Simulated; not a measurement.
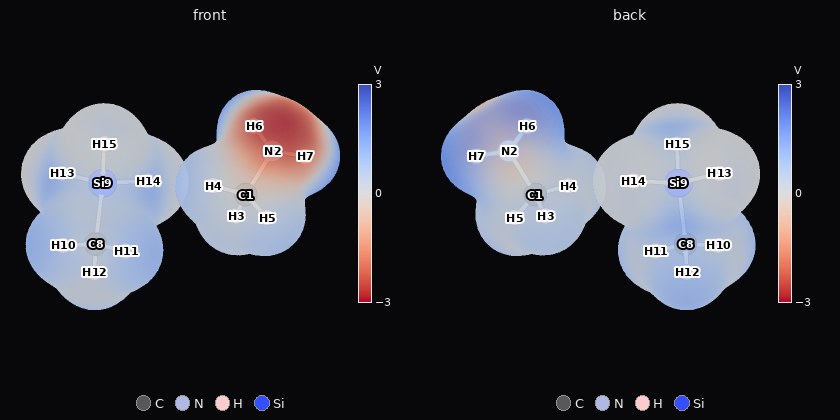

*C$_{2}$H$_{11}$NSi. The molecular electrostatic potential painted on the density surface at 0.004 e/bohr³, seen from the front and from behind; red is negative and blue positive.*

At this geometry the atoms fall into two loosely joined parts.

Computed with an electronic-structure code, RKS revPBE/6-31G.

Input

```
crystal:
  periodic: [false, false, false]
  atoms:
    - { symbol: C, position_ang: [-0.2562, -0.4423, -1.8891] }
    - { symbol: "N", position_ang: [0.6169, 0.0982, -2.9164] }
    - { symbol: H, position_ang: [-0.9882, 0.2755, -1.4913] }
    - { symbol: H, position_ang: [0.3598, -0.7947, -1.0627] }
    - { symbol: H, position_ang: [-0.7977, -1.2913, -2.3061] }
    - { symbol: H, position_ang: [1.1462, 0.8817, -2.5472] }
    - { symbol: H, position_ang: [0.0683, 0.4403, -3.6988] }
    - { symbol: C, position_ang: [-0.6797, -0.6073, 2.1497] }
    - { symbol: Si, position_ang: [0.5948, 0.761, 1.8401] }
    - { symbol: H, position_ang: [-0.2732, -1.3842, 2.7919] }
    - { symbol: H, position_ang: [-0.9931, -1.0791, 1.2221] }
    - { symbol: H, position_ang: [-1.5692, -0.214, 2.6346] }
    - { symbol: H, position_ang: [0.8997, 1.4456, 3.0974] }
    - { symbol: H, position_ang: [0.0516, 1.7314, 0.8847] }
    - { symbol: H, position_ang: [1.8199, 0.1792, 1.2912] }
basis:
  gaussian: { orbitals: "6-31G" }
hamiltonian:
  xc: revpbe
relax:
  f_tol: 0.02
  max_steps: 40
scf:
  lower_state_search: "off"
output:
  orbitals: {}
```

Run with:

```sh
dft run input.yaml --threads 1 --pin off --max-ram 2048MiB --backend cpu --events-out ev --progress --plain --runs-dir out
```

The fields are those of the relaxed geometry.

Q: Where is the surface potential most negative and most positive?

A: The most negative region (about −2.7 V) lies over N2, the most positive (about +1.8 V) over H6 and H7. N2 is a likely acceptor of a hydrogen bond.

The revPBE/6-31G relaxation behind this (15 atoms in its input) needed 34 s on one thread of Arm Neoverse V1. The host was shared with other jobs. The program was a development build.
